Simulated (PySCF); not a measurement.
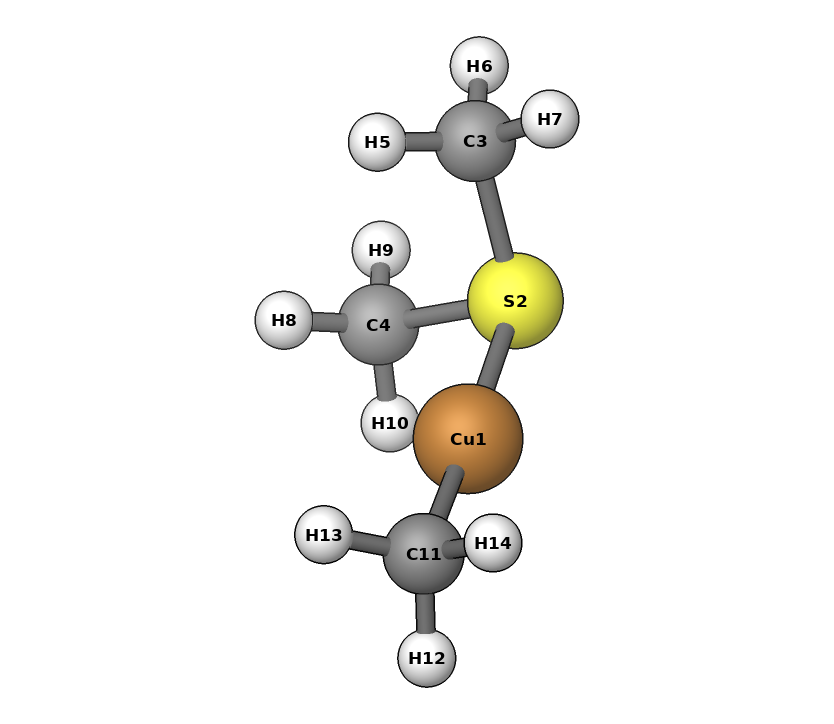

Charge 0, singlet. The geometry was computed by an optimisation with PBE0-D3(BJ)/def2-SVP. No frequency run is at hand to confirm it as a minimum. Level of theory: delta-SCF UKS SCAN, pcX-2 on the ionised atom (unc-x2c-TZVPall on a metal), pcseg-1 elsewhere, spin-free X2C (PySCF 2.14.0).

Give the core-electron binding energies (to vacuum; p and d levels without spin–orbit splitting) of Cu1 2p, S2 1s, S2 2p, C3 1s, C11 1s.

| atom | level | binding energy (eV) |
| --- | --- | --- |
| Cu1 | 2p | 944.0 |
| S2 | 1s | 2478.2 |
| S2 | 2p | 170.7 |
| C3 | 1s | 291.8 |
| C11 | 1s | 288.2 |

Timing: the PySCF run behind this (14 atoms in its input) took 49 s of wall time on one thread of Arm Neoverse V2, with a peak memory of 0.71 GiB. The host was shared with other jobs.
